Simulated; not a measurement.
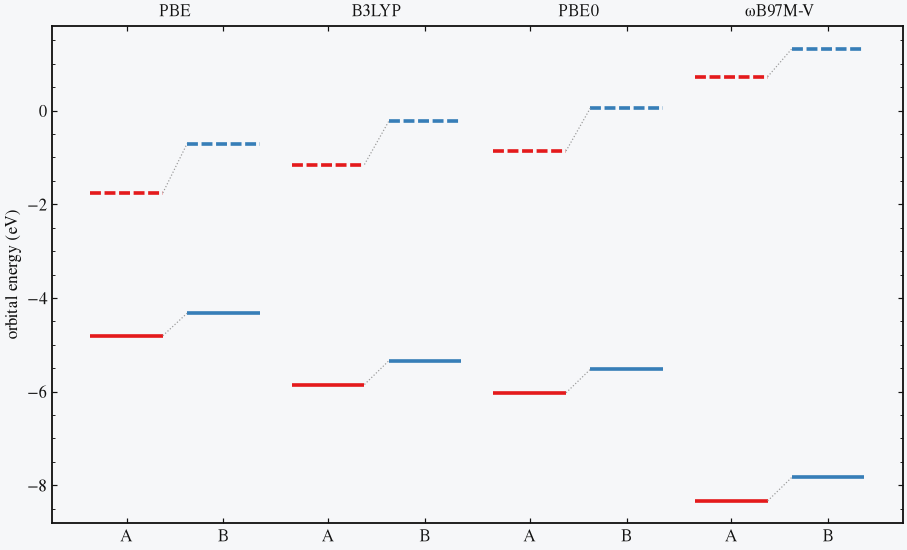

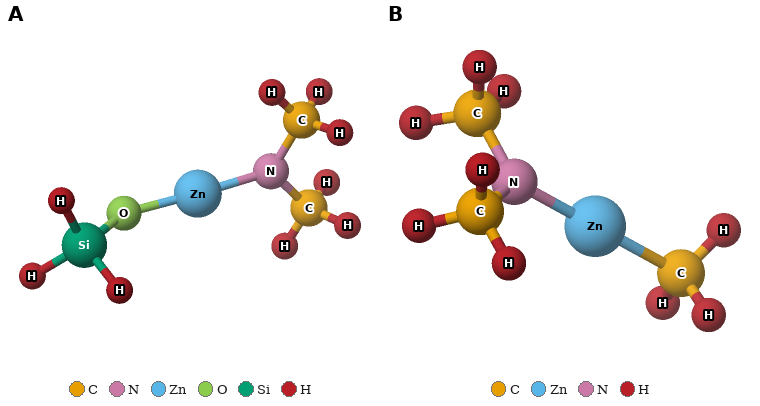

One change: A, C₂H₉NOSiZn (SMILES C[N](C)[Zn][O][SiH3]), becomes B, C₃H₉NZn (SMILES [CH3][Zn][N](C)C). SiH₃O (bound through O) on Zn is replaced by CH₃. HOMO (solid) and LUMO (dashed) computed in def2-TZVPP at PBE0-D4/def2-TZVP geometries, both minima by their frequencies, gas phase. Empty levels above zero depend strongly on the basis.

What does the change do to HOMO and LUMO?

PBE: the HOMO rises by 0.48 eV, the LUMO rises by 1.05 eV, and the separation goes from 3.05 to 3.62 eV. B3LYP: the HOMO rises by 0.50 eV, the LUMO rises by 0.92 eV, and the separation goes from 4.70 to 5.11 eV. PBE0: the HOMO rises by 0.50 eV, the LUMO rises by 0.91 eV, and the separation goes from 5.16 to 5.58 eV. ωB97M-V: the HOMO rises by 0.50 eV, the LUMO rises by 0.60 eV, and the separation goes from 9.06 to 9.15 eV.

Do the functionals agree on the effect?

They agree on the direction for both levels; the HOMO shift lies between 0.48 and 0.50 eV and the LUMO shift between 0.60 and 1.05 eV, while the separations themselves differ by up to 6.0 eV between functionals.

Note: one conformer of each flexible molecule.
